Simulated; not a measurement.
```xyz
12
charge 0, multiplicity 1
B    -1.7760    1.2423    0.7336
Al   -0.2897    0.0155   -0.1627
N     0.1071    0.2115   -1.8940
C     0.7051   -1.3900    0.7441
O     1.3434   -0.0435    1.0186
H    -1.6763    2.4377    0.8104
H    -2.7971    0.8113    1.1969
H     0.5145   -0.4963   -2.4830
H    -0.1534    1.0089   -2.4509
H     1.4083   -2.0192    0.1984
H     0.4772   -1.8373    1.7089
H     2.2139    0.0040    0.6136
```

Describe the molecule in this file.

Formula CH₇AlBNO. The point group is C1. Coordination, clear cases only: 1 B trigonal planar; 1 N trigonal planar; 1 O trigonal pyramidal.

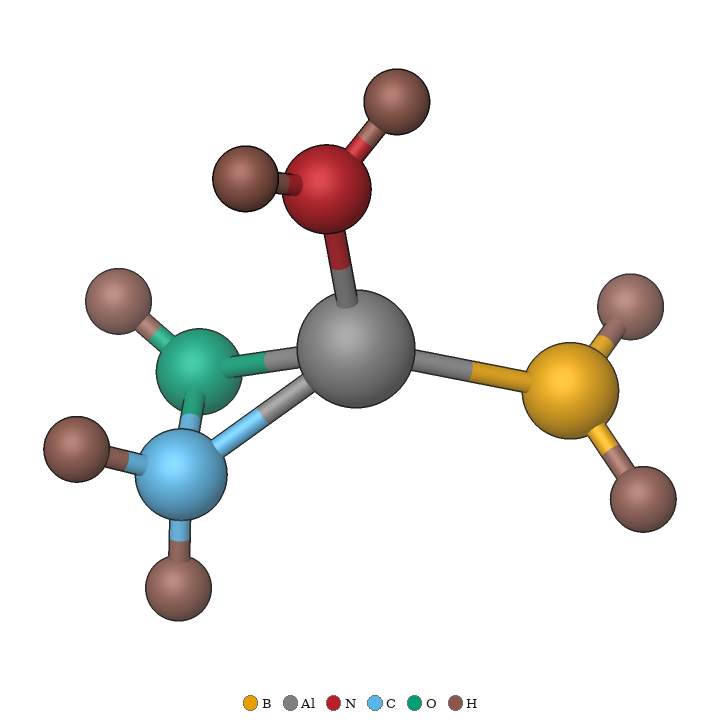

(Drawn from a calculation with the program.)

Timing: the MP2/def2-QZVPP single point behind this (12 atoms in its input) took 23 s of wall time on 4 threads of Arm Neoverse V1. The host was shared with other jobs. The program was a development build.
